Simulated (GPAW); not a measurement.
# Screening of a field by Mo2CCl2 MXene monolayer

Wanted: the out-of-plane polarisability of Mo2CCl2 MXene monolayer.

Method: GPAW, PAW setups; layer in a repeated cell with vacuum, relaxation of atoms and in-plane cell, in the first sound run; inputs show where later runs differ, in GPAW 26.7.0.

## 1. The structure

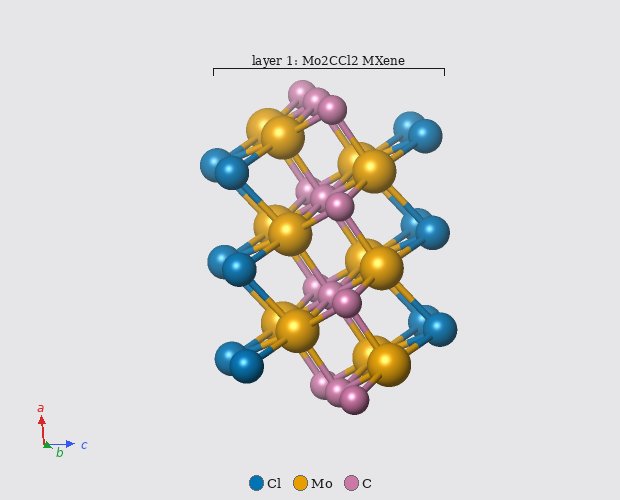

The cell as given, from the side, with the c axis across the page (chlorine blue, molybdenum orange, carbon pink). 3×2×1 cells are drawn. Some periodic images of atoms are drawn too.

The cell holds 5 atoms: 2 Cl, 2 Mo and 1 C. Cell: a = 3.025 Å, b = 3.025 Å, c = 19.697 Å, α = 90.0°, β = 90.0°, γ = 120.0°. Vacuum lies along c.

## 2. Relaxing the atoms

Forces are removed first; all later runs use this geometry.

Contents of run.py:

```python
import json
import numpy as np
from ase import Atoms
from ase.filters import FrechetCellFilter
from ase.optimize import BFGS
from gpaw import GPAW, PW

slab = Atoms(
    ['Cl', 'Mo', 'C', 'Mo', 'Cl'],
    positions=[
        [-0.00000, 1.74633, 7.00000],
        [1.51237, 0.87317, 8.65504],
        [0.00000, 0.00000, 9.84852],
        [-0.00000, 1.74633, 11.04200],
        [1.51237, 0.87317, 12.69704]],
    cell=[[3.02474, 0.0, 0.0], [-1.51237, 2.6195, 0.0], [0.0, 0.0, 19.697]],
    pbc=[True, True, True])

slab.calc = GPAW(mode=PW(600), xc='PBE', kpts={'size': (12, 12, 1), 'gamma': True},
                 occupations={'name': 'fermi-dirac', 'width': 0.05}, nbands='160%',
                 convergence={'density': 1e-05}, maxiter=200,
                 symmetry={'tolerance': 1e-3}, txt='slab.txt')
result = {}
# The in-plane cell is free; stress needs a cell that repeats along all three vectors
path = []
opt = BFGS(FrechetCellFilter(slab, mask=[1, 1, 0, 0, 0, 1]), maxstep=0.2)
opt.attach(lambda: path.append((slab.get_potential_energy(), slab.positions.tolist(), slab.get_forces().tolist())))
result['relaxed'] = bool(opt.run(fmax=0.02, steps=45))
result['path'] = path
result['cell'] = slab.cell.tolist()
print('in-plane lattice', slab.cell.cellpar().round(4)[[0, 1, 5]])
energy = slab.get_potential_energy()
fermi = slab.calc.get_fermi_level()
v = slab.calc.get_electrostatic_potential().mean((0, 1)) - fermi
n = slab.calc.get_pseudo_density().mean((0, 1))
L = slab.cell[2, 2]
z = np.arange(len(v)) * L / len(v)
low, high = slab.positions[:, 2].min(), slab.positions[:, 2].max()
below, above = np.interp([low - 4.8, high + 4.8], z, v)
slopes = [np.interp(x, z, np.gradient(v, z)) for x in (low - 4.8, high + 4.8)]
eps = np.array([[slab.calc.get_eigenvalues(k, s) for k in range(len(slab.calc.get_ibz_k_points()))]
                for s in range(slab.calc.get_number_of_spins())]) - fermi
top, bottom = eps[eps < 0].max(), eps[eps > 0].min()
dipole = slab.get_dipole_moment()[2]
print(f'energy {energy:.4f} eV, Fermi level {fermi:.4f} eV, dipole {dipole:.5f} e A')
print(f'potential 4.8 A off the faces, from the Fermi level: lower {below:.4f} eV, upper {above:.4f} eV')
print(f'slope of the potential there: lower {slopes[0]:.5f}, upper {slopes[1]:.5f} eV/A')
print(f'nearest levels on the mesh: {top:.4f} and {bottom:.4f} eV')
print('magnetic moment', round(slab.get_magnetic_moment(), 3))
result.update(energy=energy, fermi=fermi, dipole=dipole, below=below, above=above, slopes=slopes, edges=[top, bottom],
              z=z.tolist(), v=v.tolist(), n=n.tolist(), positions=slab.positions.tolist(),
              forces=slab.get_forces(apply_constraint=False).tolist(), moments=slab.get_magnetic_moments().tolist())
json.dump(result, open('result.json', 'w'))
```

Launch:

```sh
$ OMP_NUM_THREADS=1 OPENBLAS_NUM_THREADS=1 python run.py
```

The program printed:

```text
Step          Energy          fmax
BFGS:    0      -35.756294        2.515068
BFGS:    1      -36.050574        2.023490
BFGS:    2      -36.892351        0.959830
BFGS:    3      -36.939687        0.782936
BFGS:    4      -36.989355        0.646561
BFGS:    5      -37.177373        1.434573
BFGS:    6      -37.283649        1.548844
BFGS:    7      -37.393329        0.981734
BFGS:    8      -37.462216        0.837290
BFGS:    9      -37.513912        0.438834
BFGS:   10      -37.527729        0.048962
BFGS:   11      -37.527886        0.002220
in-plane lattice [  3.3565   3.3565 120.    ]
energy -37.5202 eV, Fermi level 1.1927 eV, dipole 0.00072 e A
potential 4.8 A off the faces, from the Fermi level: lower 4.5042 eV, upper 4.5012 eV
slope of the potential there: lower 0.00061, upper 0.00067 eV/A
nearest levels on the mesh: -0.0498 and 0.0848 eV
magnetic moment 0.0
```

It took 8.9 min on 1 thread of AMD EPYC 9B14 (Zen 4), shared host; peak memory 0.54 GiB.

This run has no spin polarisation, although Mo can carry a moment.

Numbers from this step:

* dipole along the normal: 7.16e-4 e·Å
* levels nearest the Fermi level on the mesh: -0.04983, 0.08480 eV from the Fermi level

The electrostatic potential energy of an electron (without an applied field's), less the Fermi level, planar mean oscillates, so the rows of the table below give means over windows of 2 Å about each position, cut where the curve ends. Its maxima inside the range that stand out by 2 % of the span (Å: eV): 7.9: -3.44, 9.6: -13.3, 10.1: -13.3, 11.8: -3.45. Its minima: 7.1: -17.2, 9.0: -20.9, 9.8: -14.8, 10.7: -20.9, 12.6: -17.2.

Electrostatic potential energy of an electron (without an applied field's), less the Fermi level, planar mean against z; means over each step:

```
z (Å)  electrostatic potential energy of an electron (without an applied field's), less the Fermi level, planar mean (eV)
    0                                                                                                                4.50
    2                                                                                                                4.50
    4                                                                                                                4.50
    6                                                                                                               0.848
    8                                                                                                               -11.3
   10                                                                                                               -16.3
   12                                                                                                               -9.81
   14                                                                                                                3.03
   16                                                                                                                4.50
   18                                                                                                                4.50
```

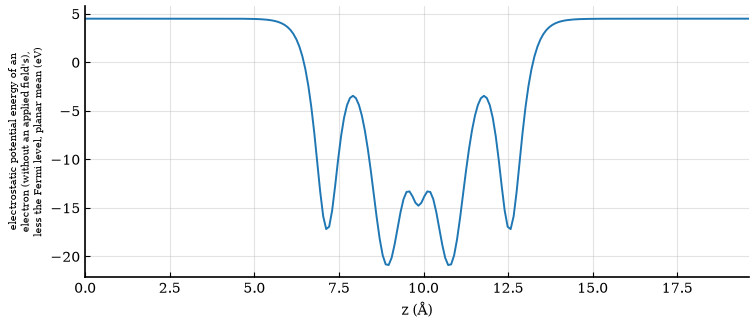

Electrostatic potential energy of an electron (without an applied field's), less the Fermi level, planar mean, plotted against z.

The pseudo valence density, planar mean oscillates, so the rows of the table below give means over windows of 1.58 Å about each position, cut where the curve ends. Its maxima inside the range that stand out by 2 % of the span (Å: e/Å³): 7.4: 0.512, 9.0: 1.50, 10.7: 1.50, 12.3: 0.512. Its minima: 8.1: 0.323, 9.8: 0.690, 11.6: 0.323.

Table of pseudo valence density, planar mean by z; means over each step:

```
z (Å)  pseudo valence density, planar mean (e/Å³)
 2.37                                           0
 3.95                                      1.6e-4
 5.53                                      0.0339
 7.11                                       0.417
 8.69                                       0.873
10.27                                       0.972
11.85                                       0.480
13.43                                       0.205
15.01                                     0.00194
16.59                                      1.1e-5
```

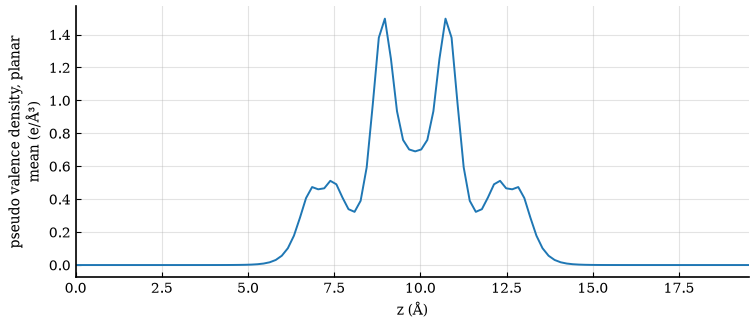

Pseudo valence density, planar mean, plotted against z.

The relaxation lowered the energy of the cell by 1.78 eV (energies extrapolated to zero smearing; the optimiser's log prints free energies). The largest force left on a free atom is 0.0022 eV/Å.

## 3. The slab's potential

With the geometry fixed, the planar mean of the potential gives the vacuum level on each side.

This step: GPAW, PAW setups; slab in vacuum (GPAW 26.7.0).

The cell differs from the one that the last finished run ended in (c 19.697 → 19.407 Å).

Edit run.py of step 2 so:

```diff
@@ -3,4 +3,2 @@
 from ase import Atoms
-from ase.filters import FrechetCellFilter
-from ase.optimize import BFGS
 from gpaw import GPAW, PW
@@ -10,23 +8,16 @@
     positions=[
-        [-0.00000, 1.74633, 7.00000],
-        [1.51237, 0.87317, 8.65504],
-        [0.00000, 0.00000, 9.84852],
-        [-0.00000, 1.74633, 11.04200],
-        [1.51237, 0.87317, 12.69704]],
-    cell=[[3.02474, 0.0, 0.0], [-1.51237, 2.6195, 0.0], [0.0, 0.0, 19.697]],
-    pbc=[True, True, True])
+        [-0.00000, 1.93787, 7.00000],
+        [1.67825, 0.96894, 8.77095],
+        [-0.00000, 0.00000, 9.70334],
+        [-0.00000, 1.93787, 10.63574],
+        [1.67825, 0.96894, 12.40669]],
+    cell=[[3.3565, -0.0, 0.0], [-1.67825, 2.90681, 0.0], [0.0, 0.0, 19.4067]],
+    pbc=[True, True, False])
 
-slab.calc = GPAW(mode=PW(600), xc='PBE', kpts={'size': (12, 12, 1), 'gamma': True},
+slab.calc = GPAW(mode=PW(500), xc='PBE', kpts={'size': (12, 12, 1), 'gamma': True},
                  occupations={'name': 'fermi-dirac', 'width': 0.05}, nbands='160%',
                  convergence={'density': 1e-05}, maxiter=200,
+                 poissonsolver={'dipolelayer': 'xy'},
                  symmetry={'tolerance': 1e-3}, txt='slab.txt')
 result = {}
-# The in-plane cell is free; stress needs a cell that repeats along all three vectors
-path = []
-opt = BFGS(FrechetCellFilter(slab, mask=[1, 1, 0, 0, 0, 1]), maxstep=0.2)
-opt.attach(lambda: path.append((slab.get_potential_energy(), slab.positions.tolist(), slab.get_forces().tolist())))
-result['relaxed'] = bool(opt.run(fmax=0.02, steps=45))
-result['path'] = path
-result['cell'] = slab.cell.tolist()
-print('in-plane lattice', slab.cell.cellpar().round(4)[[0, 1, 5]])
 energy = slab.get_potential_energy()
```

The program printed:

```text
energy -37.4895 eV, Fermi level 1.2775 eV, dipole -0.00014 e A
potential 4.8 A off the faces, from the Fermi level: lower 4.5015 eV, upper 4.5050 eV
slope of the potential there: lower -0.00004, upper 0.00004 eV/A
nearest levels on the mesh: -0.0499 and 0.0848 eV
magnetic moment 0.0
```

Wall time 41 s (1 thread); peak memory 0.26 GiB.

Numbers from this step:

* dipole along the normal: -1.37e-4 e·Å
* levels nearest the Fermi level on the mesh: -0.04989, 0.08484 eV from the Fermi level
* upper work function: 4.505 eV
* lower work function: 4.501 eV

The electrostatic potential energy of an electron (without an applied field's), less the Fermi level, planar mean oscillates, so the rows of the table below give means over windows of 2 Å about each position, cut where the curve ends. Its maxima inside the range that stand out by 2 % of the span (Å: eV): 7.8: -3.45, 9.4: -13.3, 10.0: -13.3, 11.6: -3.44. Its minima: 7.0: -17.3, 8.8: -21.0, 9.7: -14.8, 10.6: -21.0, 12.4: -17.3.

Table of electrostatic potential energy of an electron (without an applied field's), less the Fermi level, planar mean by z; means over each step:

```
z (Å)  electrostatic potential energy of an electron (without an applied field's), less the Fermi level, planar mean (eV)
    0                                                                                                                4.50
    2                                                                                                                4.50
    4                                                                                                                4.49
    6                                                                                                              -0.655
    8                                                                                                               -11.6
   10                                                                                                               -16.1
   12                                                                                                               -8.86
   14                                                                                                                3.59
   16                                                                                                                4.50
   18                                                                                                                4.51
```

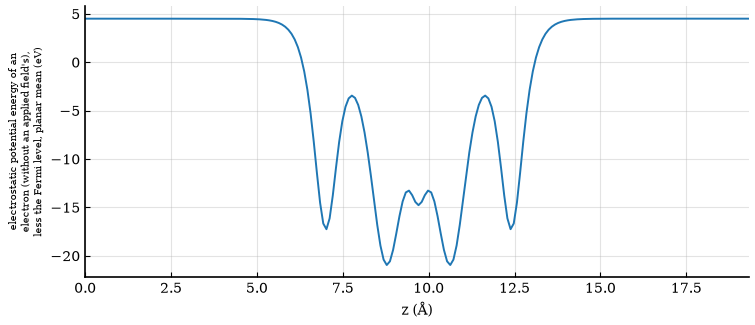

Electrostatic potential energy of an electron (without an applied field's), less the Fermi level, planar mean against z.

The pseudo valence density, planar mean oscillates, so the rows of the table below give means over windows of 1.66 Å about each position, cut where the curve ends. Its maxima inside the range that stand out by 2 % of the span (Å: e/Å³): 7.2: 0.506, 8.9: 1.46, 10.5: 1.46, 12.2: 0.506. Its minima: 7.9: 0.323, 9.8: 0.693, 11.5: 0.323.

Table of pseudo valence density, planar mean by z; means over each step:

```
z (Å)  pseudo valence density, planar mean (e/Å³)
 2.49                                      2.8e-6
 4.15                                      5.6e-4
 5.81                                       0.121
 7.47                                       0.439
 9.13                                       0.969
10.79                                       0.875
12.45                                       0.408
14.11                                      0.0281
15.77                                      1.1e-4
```

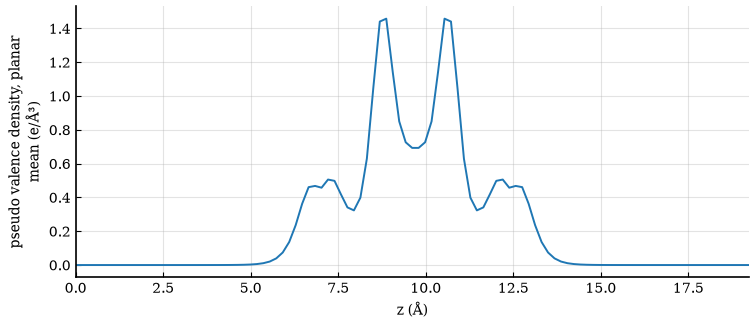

Pseudo valence density, planar mean against z.

The potential is flat to 4.3e-5 eV/Å where it is read, so the vacuum is wide enough.

## 4. In a field

A uniform field along the normal polarises the slab; the atoms stay fixed, so this is the electronic response alone.

Edit run.py of step 3 so:

```diff
@@ -4,2 +4,3 @@
 from gpaw import GPAW, PW
+from gpaw.external import ConstantElectricField
 
@@ -20,2 +21,3 @@
                  poissonsolver={'dipolelayer': 'xy'},
+                 external=ConstantElectricField(-0.2, [0, 0, 1]),
                  symmetry={'tolerance': 1e-3}, txt='slab.txt')
```

The program printed:

```text
energy -37.4969 eV, Fermi level 1.2763 eV, dipole -0.07449 e A
potential 4.8 A off the faces, from the Fermi level: lower 3.8144 eV, upper 5.1961 eV
slope of the potential there: lower -0.00014, upper -0.00005 eV/A
nearest levels on the mesh: -0.0499 and 0.0848 eV
magnetic moment 0.0
```

Run time: 3.1 min. Hardware: 1 thread; peak memory 0.56 GiB.

This step gave:

```
dipole along the normal                                         : -0.07449 e·Å
levels nearest the Fermi level on the mesh                      : -0.04986, 0.08483 eV from the Fermi level
potential below the slab, the applied field's own ramp left out : 3.814 eV from the Fermi level
potential above the slab, the applied field's own ramp left out : 5.196 eV from the Fermi level
```

The electrostatic potential energy of an electron (without an applied field's), less the Fermi level, planar mean oscillates, so the rows of the table below give means over windows of 1 Å about each position, cut where the curve ends. Its maxima inside the range that stand out by 2 % of the span (Å: eV): 7.8: -3.81, 9.4: -13.3, 10.0: -13.2, 11.6: -3.08. Its minima: 7.0: -17.8, 8.8: -21.1, 9.7: -14.8, 10.6: -20.8, 12.4: -16.7.

Table of electrostatic potential energy of an electron (without an applied field's), less the Fermi level, planar mean by z; means over each step:

```
z (Å)  electrostatic potential energy of an electron (without an applied field's), less the Fermi level, planar mean (eV)
    0                                                                                                                4.08
    1                                                                                                                3.81
    2                                                                                                                3.81
    3                                                                                                                3.81
    4                                                                                                                3.81
    5                                                                                                                3.74
    6                                                                                                                1.46
    7                                                                                                               -12.2
    8                                                                                                               -7.57
    9                                                                                                               -17.5
   10                                                                                                               -15.1
   11                                                                                                               -13.3
   12                                                                                                               -8.87
   13                                                                                                               -2.93
   14                                                                                                                4.86
   15                                                                                                                5.18
   16                                                                                                                5.20
   17                                                                                                                5.20
   18                                                                                                                5.20
   19                                                                                                                5.10
```

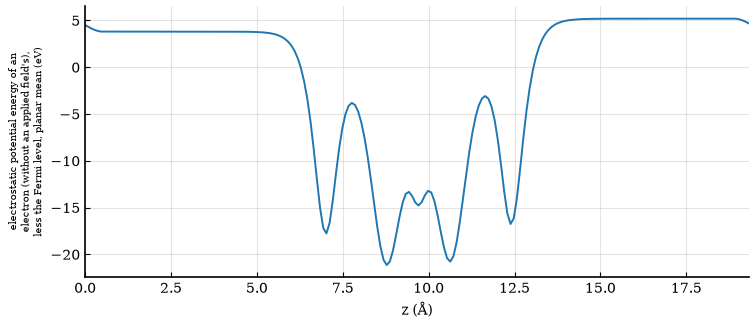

Electrostatic potential energy of an electron (without an applied field's), less the Fermi level, planar mean against z.

The dipole is now -0.0745 e Å, against -1.4e-4 in the run without a field.

(Continued in part 2 of 2.)

[Logs are printed without paths, hosts, clocks, repeated set-up lines and the standing remarks that a program may print on its own settings, such as how far it seeks lower states.]

[Hosts, paths, dates, database ids (printed as entryN), source tags and the programs' standing remarks are cut or masked in the printed files.]
